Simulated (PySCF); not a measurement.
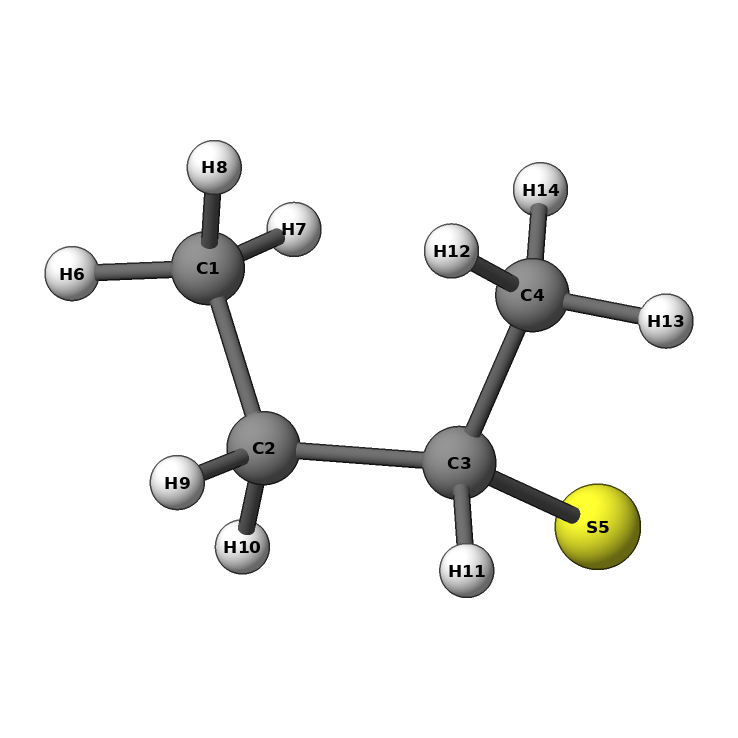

The questions are on isotropic NMR shieldings of the H atoms. Charge −1, singlet. Geometry: an image of a reaction path computed with GFN2-xTB, not a minimum. Properties computed with GIAO PBE0/pcSseg-1 NMR shielding, non-relativistic, gas phase (PySCF 2.14.0).

Give the isotropic NMR shieldings of the H atoms atom by atom.

| atom | σ (ppm) |
| --- | --- |
| H6 | 31.65 |
| H7 | 29.75 |
| H8 | 31.33 |
| H9 | 29.82 |
| H10 | 29.68 |
| H11 | 27.99 |
| H12 | 30.63 |
| H13 | 30.52 |
| H14 | 30.96 |

Run time: the PBE0/pcSseg-1 NMR shielding run behind this (14 atoms in its input) took 21 s on one thread of Arm Neoverse N1, with a peak memory of 0.72 GiB. The host was shared with other jobs, which can slow a run.
